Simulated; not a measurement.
# Br on the N site in BN: how the atoms around it move

Br on the N site in BN, a crystal with space group P6₃mc: charge state +2, in a supercell of 128 atoms. The atoms were relaxed with r²SCAN.

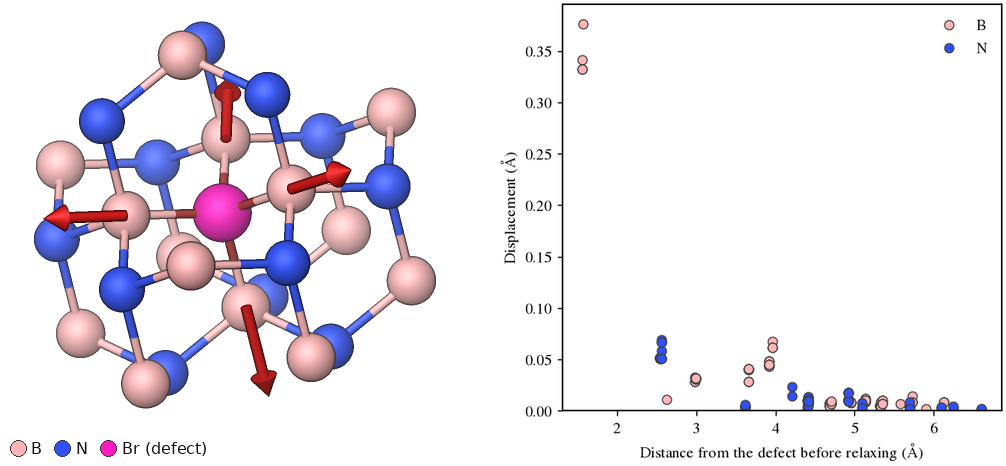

Left: the surroundings of the defect before relaxing, with arrows 4 times as long as the displacements. Right: how far each other atom moves.

The nearest neighbours of the Br atom are four B. Their distance from it grows from 1.56 to 1.91 Å on average. The largest displacement of another atom is 0.38 Å; beyond 4.9 Å, half the shortest distance between a defect and its periodic image, no atom moves by more than 0.02 Å.

The run (relaxation of atoms, r2SCAN, B64BrN63, 128 atoms, charge +2, k-mesh 1×1×1, cutoff 500 eV) took 2.7 min on 4 threads of Intel Xeon Platinum 8375C at 2.90GHz (Ice Lake), shared host.
